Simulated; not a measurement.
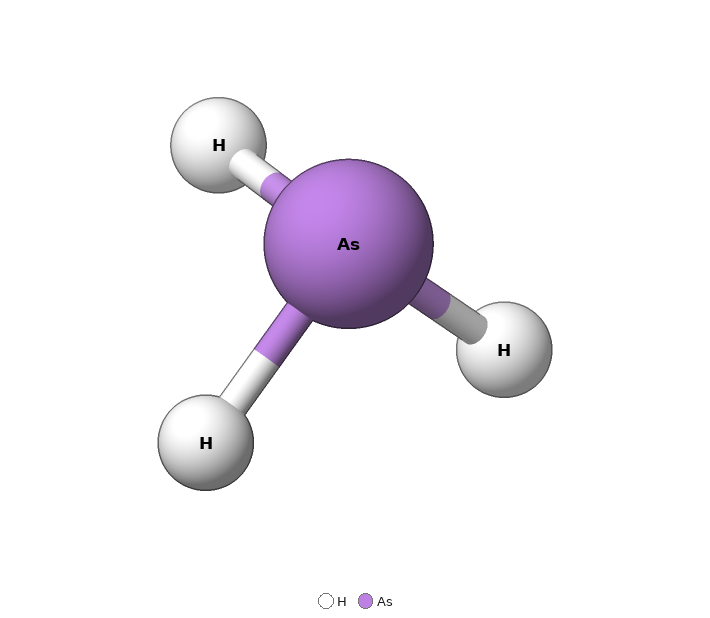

Rendered structure (ball-and-stick style). Every bond is drawn as one stick, whatever its order.

The geometry was computed by an optimisation with PBE0-D4/def2-TZVP.

What is the molecular formula?

Answer. AsH₃, 4 atoms: 1 arsenic and 3 hydrogen.

Count the bonded pairs by element.

Answer. 3 As–H. Sticks follow a distance rule.

The parts below concern this one geometry. Atoms keep their numbers from picture to picture.

Shape

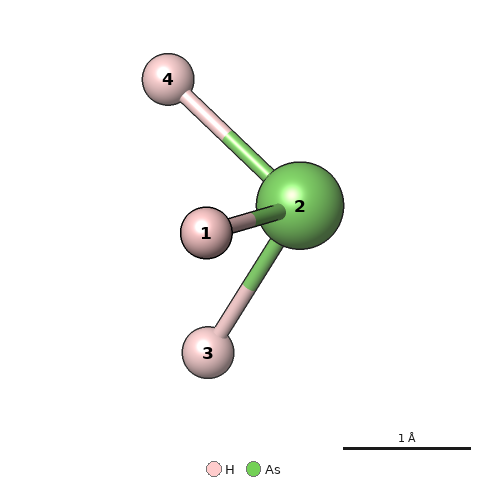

Numbered structure.

Give these bond angles: H1–As2–H3.

```tsv
angle	degrees
H1–As2–H3	92.0
```

Vibrations

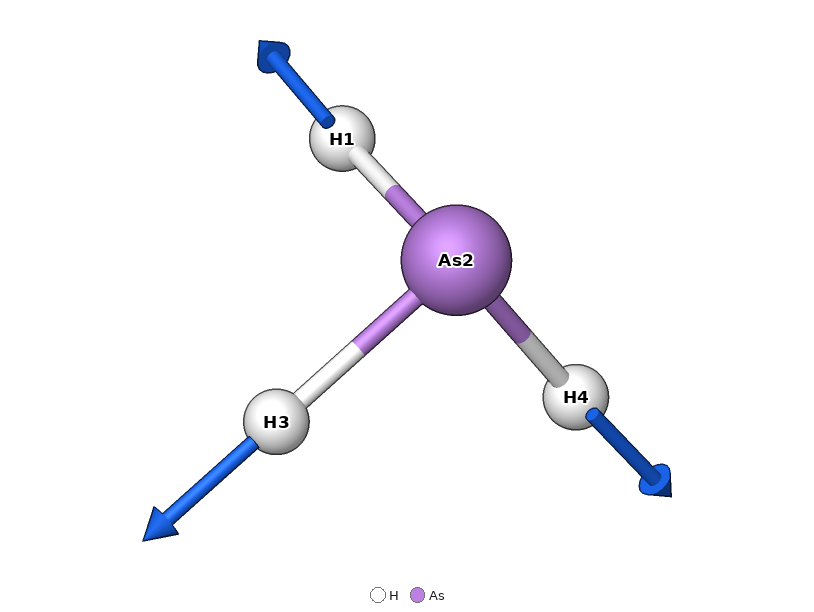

The arrows show one normal mode. Harmonic vibrations computed with RKS PBE0-D4/def2-TZVP at a stationary point of the same level.

What kind of motion is it?

Answer. Mostly in-phase stretching of 3 As–H bonds.

Estimate its harmonic wavenumber.

Answer. 2215 cm⁻¹; it is mode 4 of 6 counted from the lowest.

Electronic properties

Properties computed with RHF-CCSD(T), frozen core/def2-QZVPP.

Give the T1 diagnostic at this level.

Answer. 0.013.

Thermal motion

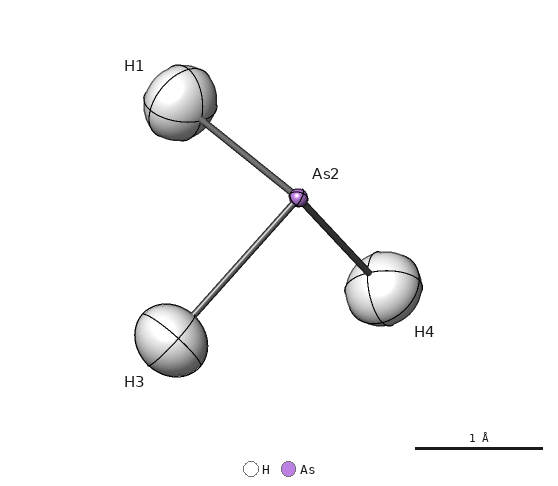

Displacement ellipsoids at the 50 % level, enlarged 2 times, from the internal vibrations of the free molecule (harmonic, no overall translation or rotation; no half-axis is drawn under 0.075 Å). Vibrations computed with RKS PBE0-D4/def2-TZVP. Temperature: 600 K.

Which atom moves most?

Answer. H1, H3, H4, with U_eq = 0.0093 Å².

Give the displacement parameters, one line for each set of equivalent atoms.

```json
{"atom": "H1, H3, H4", "U_eq (Å²)": "0.0093", "rms amplitudes (Å)": "0.087, 0.099, 0.102"}
{"atom": "As2", "U_eq (Å²)": "< 0.00001", "rms amplitudes (Å)": "0.002, 0.002, 0.003"}
```

Charges

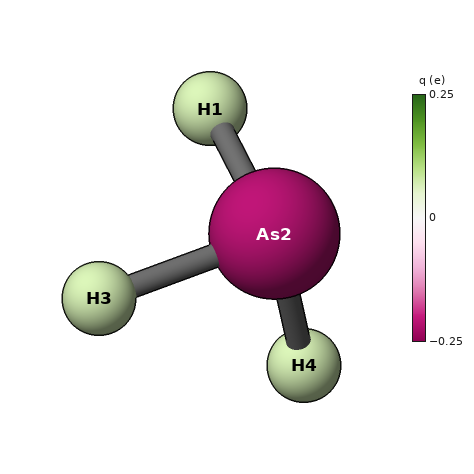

Atoms are coloured by their Mulliken charges. Level of theory: RKS PBE0-D4/def2-TZVP.

List the Mulliken charges.

| atom | value (e) |
| --- | --- |
| H1 | 0.07 |
| As2 | −0.21 |
| H3 | 0.07 |
| H4 | 0.07 |

Mulliken values depend strongly on the basis set and can even reverse the polarity of a bond.

Wall time of the runs with 4 atoms in the input: PBE0-D4/def2-TZVP relaxation, 2.5 s; PBE0-D4/def2-TZVP vibrational analysis, 8.5 s; CCSD(T)/def2-QZVPP, 11 s. They ran on 8 threads of Intel Xeon Platinum 8259CL. Launch command: `dft run in.yaml --threads 8 --pin off --events-out ev --progress --plain --max-ram 19148MiB`. Each time covers all that its run computed. The hosts were shared, so the times are rough. The program was a development build.
